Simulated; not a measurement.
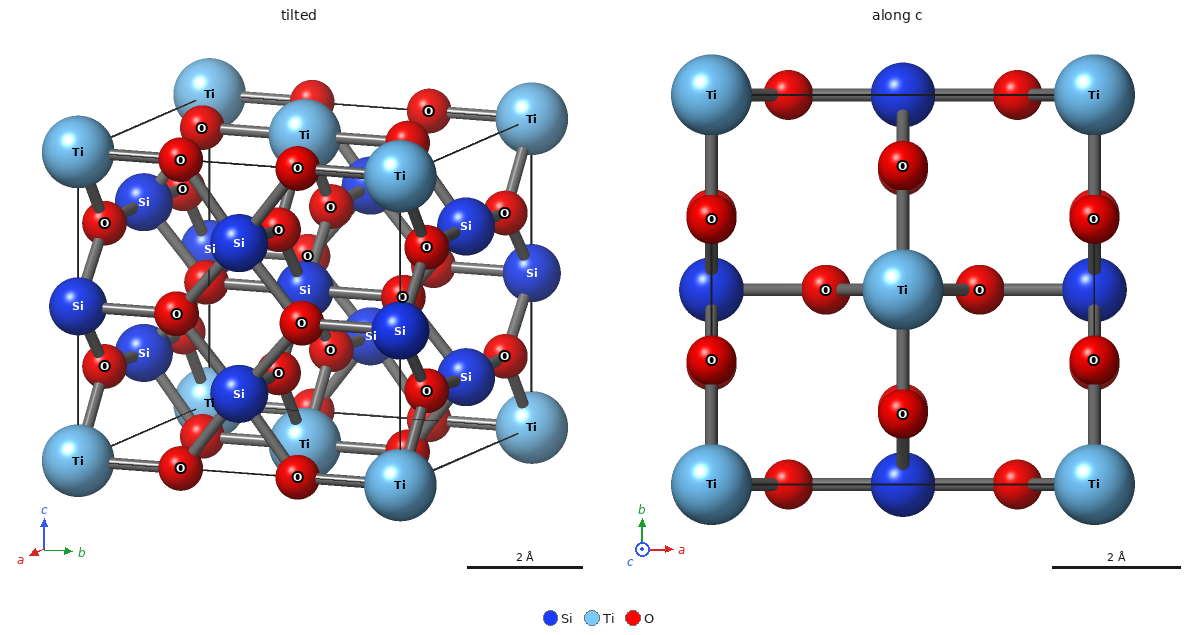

The crystal in a ball-and-stick representation, seen slightly off an axis and along the c axis. One conventional unit cell is outlined, and atoms on its boundary appear in each equivalent place.

TiSi3O8, space group Cmmm (No. 65), a = 6.011 Å, b = 6.115 Å, c = 5.504 Å, α = 90.00°, β = 90.00°, γ = 90.00°. The initial geometry was a structure type filled with these elements by a generator (whether the compound takes this form wasn't checked). Earlier steps of the study, as a rule a relaxation of our own, may have changed the cell and positions, so they can lie some per cent off the listed ones. A calculation with the program used it as input.

This one geometry was computed with an electronic-structure code (DFT, plane waves, PAW) at four levels of theory: PBE0, r2SCAN, HSE06 and PBE. It was relaxed beforehand with r2SCAN.

> Which level gives the highest pressure at this volume, and what does that say about its equilibrium volume?

Highest: PBE (8.3 GPa), which points to the largest equilibrium volume. Lowest, with the smallest volume: PBE0 (-2.3 GPa) and HSE06 (-2.2 GPa). Levels within 0.5 GPa of each other can't be told apart.

> How does the band gap change with the level of theory?

PBE: a gap of 1.79 eV, direct; r2SCAN: a gap of 2.23 eV, direct; HSE06: a gap of 3.61 eV, direct; PBE0: a gap of 4.39 eV, direct.

> Collect the results in a table.

| level | cutoff (eV) | k-mesh of the run's cell | gap (eV) | pressure (GPa) |
| --- | --- | --- | --- | --- |
| PBE0 | 420 | 4×4×4 | 4.39 | -2.3 |
| r2SCAN | 500 | 6×6×6 | 2.23 | 0.0 |
| HSE06 | 420 | 4×4×4 | 3.61 | -2.2 |
| PBE | 420 | 6×6×6 | 1.79 | 8.3 |

Gaps are taken on the k-mesh, the band path or extra points of each run.

Wall times with 12 atoms in the input: PBE band structure, 4.3 s; r2SCAN single point, 6.3 s; HSE06 single point, 41 s; PBE0 single point, 69 s. They ran on one NVIDIA H100 GPU, with 2 threads of AMD EPYC 7R13 (Zen 3). The times give a sense of scale, and aren't a controlled comparison. The hosts were shared with other jobs. The program was a development build.
